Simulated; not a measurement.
# Simulated STM of Al(321), part 2 of 3

Aim: Tersoff-Hamann images and vacuum spectra of Al(321).

Plane-wave DFT, r2SCAN, built-in PAW (the session's first sound run).

So far, work function, upper face (eV): step 2 (relaxing the slab) 4.27.

### 3. Band densities for the images

This step: plane-wave DFT, r2SCAN, built-in PAW; Tersoff-Hamann images.

In the Tersoff-Hamann model the current follows the density of the states between the Fermi level and the bias, at the tip's place. That density is a faint tail, so the mesh is dense, empty bands are added and converged tightly, and narrow windows give the spectrum.

Contents of input.yaml:

```yaml
crystal:
  lattice:
    - [4.96021673, 0.0, 0.0]
    - [-1.65340558, 6.18647719, 0.0]
    - [0.0, 0.0, 25.659264238]
  atoms:
    - { symbol: Al, position: [0.28571429, 0.35714286, 0.3312643699] }
    - { symbol: Al, position: [0.71428571, 0.14285714, 0.3523563237] }
    - { symbol: Al, position: [0.14285714, 0.92857143, 0.3734482774] }
    - { symbol: Al, position: [0.57142857, 0.71428571, 0.3945402312] }
    - { symbol: Al, position: [0.0, 0.5, 0.415632185] }
    - { symbol: Al, position: [0.4245601444, 0.2849001564, 0.4346787701] }
    - { symbol: Al, position: [0.8522745052, 0.0658953334, 0.4561348444] }
    - { symbol: Al, position: [0.280592609, 0.8510069705, 0.4773366413] }
    - { symbol: Al, position: [0.7057707879, 0.6326339058, 0.4982601411] }
    - { symbol: Al, position: [0.1321460152, 0.4189933611, 0.517223723] }
    - { symbol: Al, position: [0.5624947215, 0.2027451722, 0.5372067942] }
    - { symbol: Al, position: [-0.0131697084, -0.0174029102, 0.5577310938] }
    - { symbol: Al, position: [0.4137929471, 0.7635058184, 0.581506312] }
    - { symbol: Al, position: [0.8414956825, 0.5539590941, 0.6045140127] }
    - { symbol: Al, position: [0.2693466826, 0.3394799944, 0.6183284618] }
    - { symbol: Al, position: [0.6926746956, 0.118387506, 0.6399812878] }
    - { symbol: Al, position: [0.1248828162, 0.9239021127, 0.6584392633] }
kpoints:
  mp_grid: { grid: [12, 10, 1] }
hamiltonian:
  xc: r2scan
scf:
  occupations: { method: fermi_dirac, width: 0.05 }
  convergence: { dr2_threshold: 1.0e-09 }
  n_extra_bands: 33
efield:
  axis: 3
  dipole_correction: true
  ramp_position: 0.97
  ramp_width: 0.06
output:
  band_densities:
    - { e_range: [-0.3, 0] }
    - { e_range: [-1.0, 0] }
    - { e_range: [-2.0, 0] }
    - { e_range: [0, 0.3] }
    - { e_range: [0, 1.0] }
    - { e_range: [0, 2.0] }
    - { e_range: [-2.0, -1.8] }
    - { e_range: [-1.8, -1.6] }
    - { e_range: [-1.6, -1.4] }
    - { e_range: [-1.4, -1.2] }
    - { e_range: [-1.2, -1.0] }
    - { e_range: [-1.0, -0.8] }
    - { e_range: [-0.8, -0.6] }
    - { e_range: [-0.6, -0.4] }
    - { e_range: [-0.4, -0.2] }
    - { e_range: [-0.2, 0.0] }
    - { e_range: [0.0, 0.2] }
    - { e_range: [0.2, 0.4] }
    - { e_range: [0.4, 0.6] }
    - { e_range: [0.6, 0.8] }
    - { e_range: [0.8, 1.0] }
    - { e_range: [1.0, 1.2] }
    - { e_range: [1.2, 1.4] }
    - { e_range: [1.4, 1.6] }
    - { e_range: [1.6, 1.8] }
    - { e_range: [1.8, 2.0] }
  band_residual_tolerance: 0.0001
  dos: { projected: true, e_range: [-5, 4] }
  write_potential: true
  write_density: true
  volumetric_format: npy
```

The run is started by

```bash
dft run input.yaml --threads 2 --pin off --max-ram 3072MiB --backend cpu --events-out ev --progress --plain --runs-dir out
```

Numbers of over 12 decimals in the logs are rounded to 6 here.

The program printed:

```text
[...]
Crystal: 17 atoms, lattice volume = 787.387 Å³
Basis set: ecut = 500 eV, 19955 PW (Γ), exchange–correlation on 160×192×768 points (64 copies of the dense FFT grid, shifted against one another)
Bands: 59, of which v1, the nominal top of the filled ones, is band 26 counted from 1 (25 counted from 0)
Symmetry: 1 space group operations
[...]
k-points: 62 of 120 (time reversal used)
[...]
SCF iter   1: F=—  HF=-9182.556308 eV  |F-HF|=—  |Δ(HF+E_count)|=         —  Δρ=2.24e-3  dr2=8.59e-2  dr2_τ=6.27e-2  ethr=1.77e-3  p=-0.002 e·Å  D=-4.96e-4 V/Å  ΔV_dip=0.01 eV  dr2_dipole=2.20e-4  V_vac-E_F(+/−)=4.05/4.04 eV  ⟨swp⟩=7.9  Hψ=19815  notcnv=0  defer=1033
[...]
SCF iter   8: F=-9182.657986 eV  HF=-9182.657986 eV  |F-HF|=3.17e-10  |Δ(HF+E_count)|=   3.53e-9  Δρ=1.46e-7  dr2=3.24e-10  dr2_τ=1.44e-12  ethr=1.96e-12  p=0.003 e·Å  D=6.08e-4 V/Å  ΔV_dip=-0.02 eV  dr2_dipole=8.85e-12  V_vac-E_F(+/−)=4.28/4.29 eV  ⟨swp⟩=31.4  Hψ=35015  notcnv=0
SCF 1 converged in 8 iterations: F = -9182.657986 eV  dr2 = 3.24e-10
[...]
WARN: The input density's exchange-correlation potential varies sharply where the density is thin. Do not read a vacuum level from v_tot or v_xc, or from such a field of the output density. On a cell that repeats whose density bears no net charge and no dipole along the vacuum's axis use v_es (v_loc + v_h of the components); under efield.dipole_correction with no amplitude use v_es + v_field, which holds any external [...]
SCF converged after 8 iterations
Free energy (F): -9182.657986 eV
[...]
Internal energy: -9182.607354 eV  (E = F + TS)
E sigma→0 (E₀):  -9182.632670 eV
Entropy (-TS):   -0.050632 eV (-2.978 meV/atom)
Fermi energy:    0.117782 eV
Dipole field:    D = 0.000611 V/Å  (p = 0.002657 e·Å, saw-weighted, corrected)
Work function:   Φ+ = 4.2779 eV   Φ− = 4.2935 eV
[...]
--- Band table (eV; the first three rows and the last of 62) ---
  k-point 0: bands = [... 22 lower, -1.0701, -0.8518, -0.3117, -0.0215, 0.5268, 0.9113, 1.0202, 1.1373, ... 29 higher]
  k-point 1: bands = [... 22 lower, -1.0363, -0.8001, -0.4479, 0.2377, 0.3759, 0.6713, 0.8039, 1.0231, ... 29 higher]
  k-point 2: bands = [... 22 lower, -1.0633, -0.6443, -0.3331, -0.1509, 0.3480, 0.3954, 0.7262, 0.9566, ... 29 higher]
  k-point 61: bands = [... 22 lower, -0.4177, 0.2905, 0.7205, 0.8512, 1.0196, 1.0765, 1.2502, 1.4308, ... 29 higher]
--- Band densities, each state counted as filled ---
  window                                       electrons  max residual (eV)  cut levels
  e_range: [-0.3, 0]                            2.300000             6.7e-6           0
  e_range: [-1, 0]                              7.283333             6.7e-6           0
  e_range: [-2, 0]                             13.716667             6.7e-6           0
  e_range: [0, 0.3]                             1.833333             4.8e-5           0
  e_range: [0, 1]                               7.283333             5.0e-5           0
  e_range: [0, 2]                              15.016667             5.0e-5           0
  e_range: [-2, -1.8]                           1.066667             2.8e-6           0
  e_range: [-1.8, -1.6]                         1.600000             2.7e-6           0
  e_range: [-1.6, -1.4]                         1.483333             3.3e-6           0
  e_range: [-1.4, -1.2]                         1.083333             3.4e-6           0
  e_range: [-1.2, -1]                           1.200000             3.1e-6           0
  e_range: [-1, -0.8]                           1.216667             3.4e-6           0
  e_range: [-0.8, -0.6]                         1.716667             3.4e-6           0
  e_range: [-0.6, -0.4]                         1.283333             3.3e-6           0
  e_range: [-0.4, -0.2]                         1.733333             3.8e-6           0
  e_range: [-0.2, 0]                            1.333333             6.7e-6           0
  e_range: [0, 0.2]                             1.066667             4.5e-5           0
  e_range: [0.2, 0.4]                           1.416667             5.0e-5           0
  e_range: [0.4, 0.6]                           1.416667             4.8e-5           0
  e_range: [0.6, 0.8]                           1.650000             3.3e-5           0
  e_range: [0.8, 1]                             1.733333             3.2e-5           0
  e_range: [1, 1.2]                             1.500000             3.4e-5           0
  e_range: [1.2, 1.4]                           1.366667             3.3e-5           0
  e_range: [1.4, 1.6]                           1.750000             3.4e-5           0
  e_range: [1.6, 1.8]                           1.500000             3.5e-5           0
  e_range: [1.8, 2]                             1.616667             3.2e-5           0
```

The job ended after 2.5 min (2 threads of AMD EPYC 9R45, shared host; peak memory 2.7 GiB).

The column dr2 measures how far the density is from self-consistency, as an energy; F and HF (Harris–Foulkes) agree once it is small.

This step gave:

- energy at zero smearing: -9182.6327 eV
- work function, upper face: 4.278 eV
- dipole along the normal: 0.002657 e·Å
- decay constant at -0.3 V: 1.189 Å⁻¹
- decay constant at -1 V: 1.211 Å⁻¹
- decay constant at -2 V: 1.239 Å⁻¹
- decay constant at +0.3 V: 1.153 Å⁻¹
- decay constant at +1 V: 1.093 Å⁻¹
- decay constant at +2 V: 0.9876 Å⁻¹

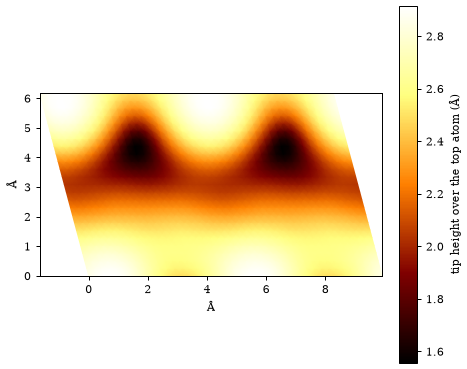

Tip height over the top atom over a1 and a2. Constant current at the density 1.208e-04 e/Å^3, sample bias +0.3 V. The cell is repeated, with its origin at the lower left corner.

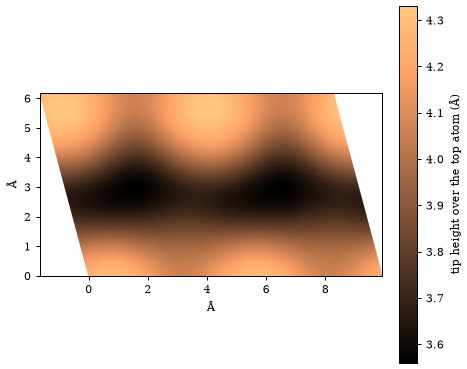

Tip height over the top atom over a1 and a2. Constant current at the density 8.904e-05 e/Å^3, sample bias +2 V. The cell is repeated, with its origin at the lower left corner.

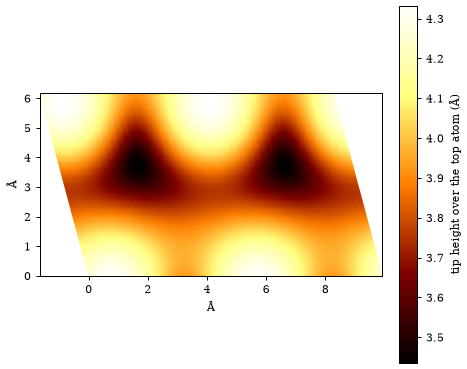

Tip height over the top atom over a1 and a2. Constant current at the density 5.409e-06 e/Å^3, sample bias -0.3 V. The cell is repeated, with its origin at the lower left corner.

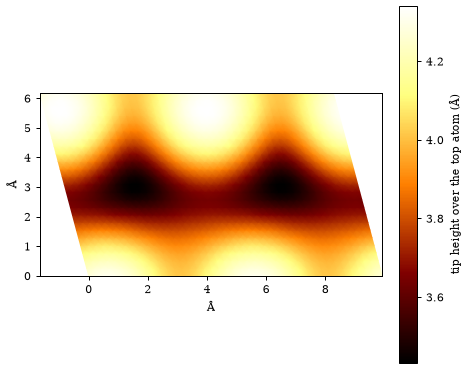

Tip height over the top atom over a1 and a2. Constant current at the density 2.225e-05 e/Å^3, sample bias -2 V. The cell is repeated, with its origin at the lower left corner.

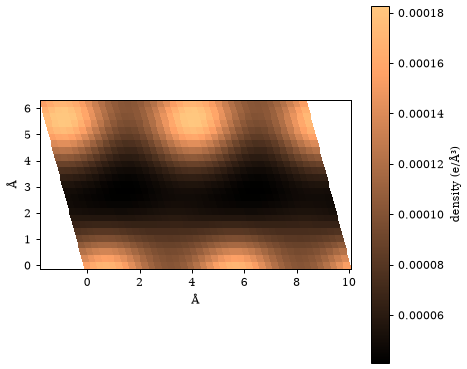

Density over a1 and a2. Constant height 4 Å over the top atom, sample bias +2 V. The cell is repeated, with its origin at the lower left corner.

Local density of states 4 A over the top atom against energy, zero at the Fermi level; values in e/(Å³ eV):

```tsv
energy (eV)	mean over the cell	over Al (atom 17)
-1.90	2.5e-6	6.6e-6
-1.70	5.3e-6	1.3e-5
-1.50	8.1e-6	2.0e-5
-1.30	9.3e-6	2.3e-5
-1.10	7.8e-6	1.9e-5
-0.90	1.0e-5	2.6e-5
-0.70	2.0e-5	5.5e-5
-0.50	1.2e-5	3.0e-5
-0.30	2.1e-5	5.5e-5
-0.10	1.5e-5	3.2e-5
0.10	1.0e-5	2.0e-5
0.30	1.8e-5	3.4e-5
0.50	1.9e-5	3.8e-5
0.70	2.7e-5	6.3e-5
0.90	4.4e-5	1.0e-4
1.10	5.8e-5	1.3e-4
1.30	5.8e-5	1.1e-4
1.50	6.5e-5	1.3e-4
1.70	6.9e-5	1.4e-4
1.90	7.6e-5	1.4e-4
```

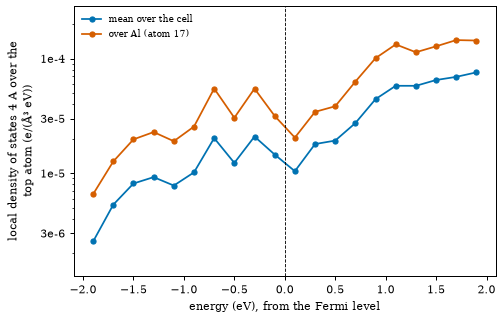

Local density of states 4 A over the top atom against energy.

States from -2 to 0 eV. The planar mean of the window's density by height over the top atom:

```tsv
height over the top atom (Å)	planar mean of the window's density (e/Å³)
1.50	0.00799
1.75	0.00479
2.00	0.00278
2.25	0.00158
2.50	8.8e-4
2.75	4.8e-4
3.00	2.6e-4
3.25	1.4e-4
3.50	7.7e-5
3.75	4.1e-5
4.00	2.2e-5
4.25	1.2e-5
4.50	6.4e-6
4.75	3.5e-6
5.00	1.9e-6
5.25	1.0e-6
5.50	5.4e-7
5.75	2.9e-7
6.00	1.6e-7
6.25	8.6e-8
6.50	4.6e-8
6.75	2.5e-8
7.00	1.3e-8
```

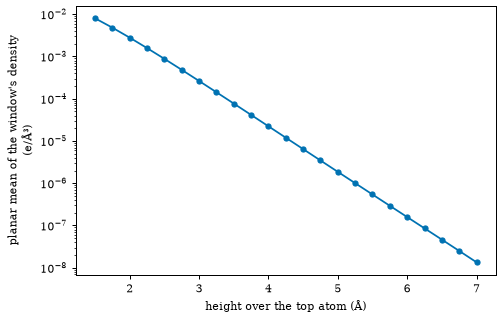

Planar mean of the window's density, plotted against height over the top atom.

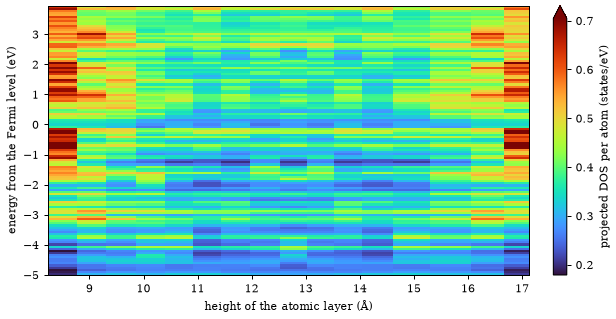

Projected DOS per atom over height of the atomic layer and energy from the Fermi level. Layers: Al Al Al Al Al Al Al Al Al Al Al Al Al Al2 Al Al from below.

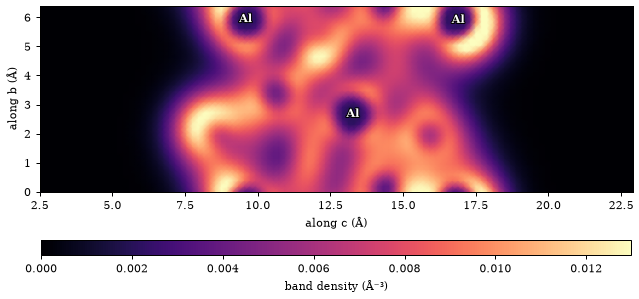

Band density in the cb plane at fractional x = 0.125, with atoms of Al within 0.2 Å of it. The far vacuum is left out of the map.

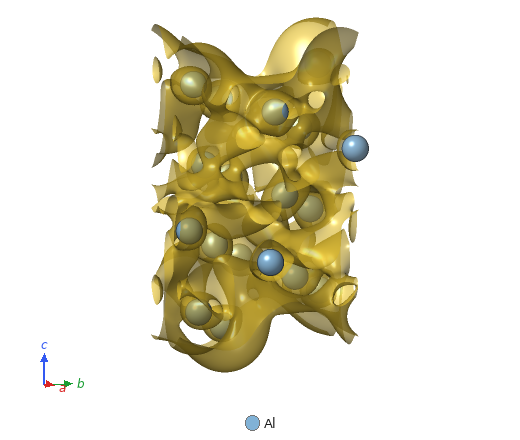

Surface of band density = 0.0066 Å⁻³, which holds about 70 % of the integral of its size.

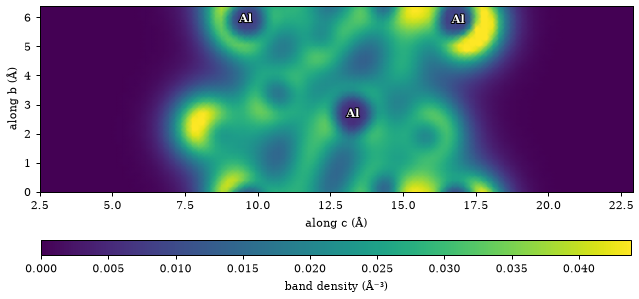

Band density in the cb plane at fractional x = 0.125, with atoms of Al within 0.2 Å of it. The far vacuum is left out of the map.

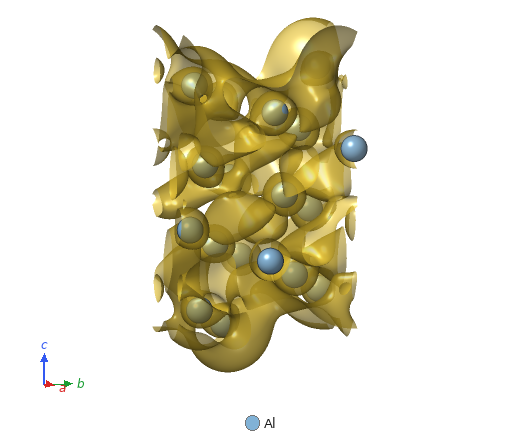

Surface of band density = 0.021 Å⁻³, which holds about 70 % of the integral of its size.

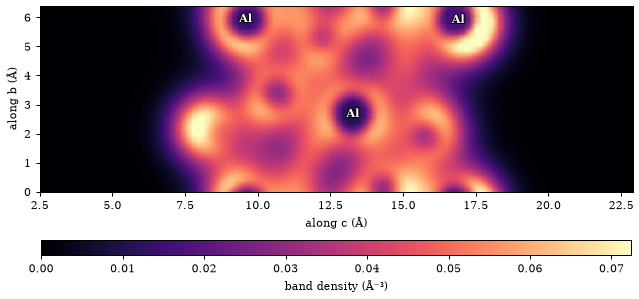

Band density in the cb plane at fractional x = 0.125, with atoms of Al within 0.2 Å of it. The far vacuum is left out of the map.

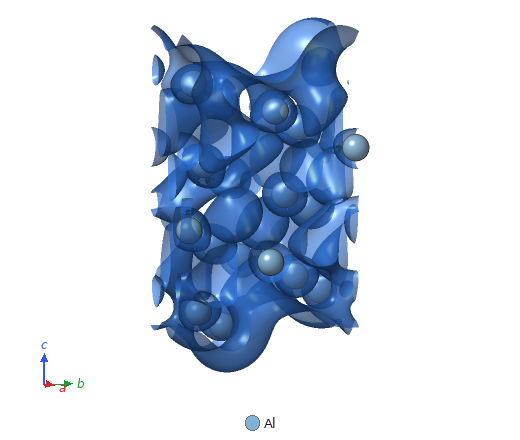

Surface of band density = 0.041 Å⁻³, which holds about 70 % of the integral of its size.

By hand: a state at energy E under a flat barrier decays with κ = 0.512 √(barrier in eV) Å⁻¹. For the window at +0.3 V the mean barrier is 4.28 − (+0.15) = 4.13 eV, so κ = 1.04 Å⁻¹ for states at the zone centre; the fit gives 1.15 Å⁻¹. It is larger, as for states with momentum along the surface, which decay faster.

Over the biases and setpoints the corrugation runs from 0.75 to 1.5 Å.

### 4. A changed input

A run with a changed input: it repeats the earlier run that gave the images with kpoints.mp_grid.grid from [12, 10, 1] to [3, 3, 1]; its output block differs too.

input.yaml, the sections that differ from step 3:

```yaml
kpoints:
  mp_grid: { grid: [3, 3, 1] }
output:
  band_densities: [{ e_range: [-1.0, 0] }, { e_range: [0, 1.0] }]
  write_potential: true
  write_density: true
  volumetric_format: npy
# crystal, hamiltonian, scf, efield: as in step 3
```

The program printed:

```text
[...]
Crystal: 17 atoms, lattice volume = 787.387 Å³
Basis set: ecut = 500 eV, 19955 PW (Γ), exchange–correlation on 160×192×768 points (64 copies of the dense FFT grid, shifted against one another)
Bands: 59, of which v1, the nominal top of the filled ones, is band 26 counted from 1 (25 counted from 0)
Symmetry: 1 space group operations
[...]
k-points: 5 of 9 (time reversal used)
[...]
SCF iter   1: F=—  HF=-9182.323477 eV  |F-HF|=—  |Δ(HF+E_count)|=         —  Δρ=2.66e-3  dr2=1.54e-1  dr2_τ=6.31e-2  ethr=1.77e-3  p=-0.002 e·Å  D=-4.96e-4 V/Å  ΔV_dip=0.01 eV  dr2_dipole=2.40e-3  V_vac-E_F(+/−)=4.02/4.01 eV  ⟨swp⟩=7.6  Hψ=1570  notcnv=0  defer=85
[...]
SCF iter   9: F=-9182.412633 eV  HF=-9182.412633 eV  |F-HF|=9.82e-11  |Δ(HF+E_count)|=   2.40e-9  Δρ=1.06e-7  dr2=1.65e-10  dr2_τ=7.38e-13  ethr=1.96e-12  p=0.004 e·Å  D=8.54e-4 V/Å  ΔV_dip=-0.02 eV  dr2_dipole=2.41e-12  V_vac-E_F(+/−)=4.27/4.30 eV  ⟨swp⟩=25.4  Hψ=2288  notcnv=0
SCF 1 converged in 9 iterations: F = -9182.412633 eV  dr2 = 1.65e-10
[...]
SCF converged after 9 iterations
Free energy (F): -9182.412633 eV
[...]
Internal energy: -9182.355727 eV  (E = F + TS)
E sigma→0 (E₀):  -9182.384180 eV
Entropy (-TS):   -0.056906 eV (-3.347 meV/atom)
Fermi energy:    0.129775 eV
Dipole field:    D = 0.000852 V/Å  (p = 0.003709 e·Å, saw-weighted, corrected)
Work function:   Φ+ = 4.2747 eV   Φ− = 4.2966 eV
[...]
--- Band table (eV; the first three rows and the last of 5) ---
  k-point 0: bands = [... 22 lower, -1.0814, -0.8627, -0.3130, -0.0264, 0.5063, 0.8956, 1.0059, 1.1176, ... 29 higher]
  k-point 1: bands = [... 22 lower, -1.0169, -0.6551, -0.4822, -0.2426, 0.0074, 0.1042, 0.7288, 0.7642, ... 29 higher]
  k-point 2: bands = [... 22 lower, -0.6370, -0.4881, 0.0082, 0.3116, 0.5139, 0.7826, 1.1786, 1.5027, ... 29 higher]
  k-point 4: bands = [... 22 lower, -0.1475, -0.1001, 0.2345, 0.7105, 0.8922, 1.0349, 1.1474, 1.5578, ... 29 higher]
--- Band densities, each state counted as filled ---
  window                                       electrons  max residual (eV)  cut levels
  e_range: [-1, 0]                              7.777778             6.4e-6           0
  e_range: [0, 1]                               7.555556             3.2e-4           0
```

Wall time 19 s (2 threads); peak memory 2.1 GiB.

```tsv
quantity	this run	earlier run	difference
work function, upper face (eV)	4.275	4.278	-0.0031
dipole along the normal (e·Å)	0.003709	0.002657	0.0011
decay constant at -1 V (Å⁻¹)	1.212	1.211	0.0015
decay constant at +1 V (Å⁻¹)	1.093	1.093	-4.2e-4
corrugation at +1 V, setpoint from 2.5 Å (Å)	1.396	1.247	0.15
```

What moves beyond 0.01 in its unit (for the dipole 0.5 % and 5e-5 e·Å, for corrugations under 0.1 Å a tenth of their size): dipole along the normal (+0.00105 e·Å) and corrugation at +1 V, setpoint from 2.5 Å (+0.149 Å).

The change shows in the results, which are not taken further.

[end of part 2 of 3]

[Logs are printed without paths, hosts, clocks, repeated set-up lines and the standing remarks that a program may print on its own settings, such as how far it seeks lower states.]

[Hosts, paths, dates, database ids (printed as entryN), source tags and the programs' standing remarks are cut or masked in the printed files.]
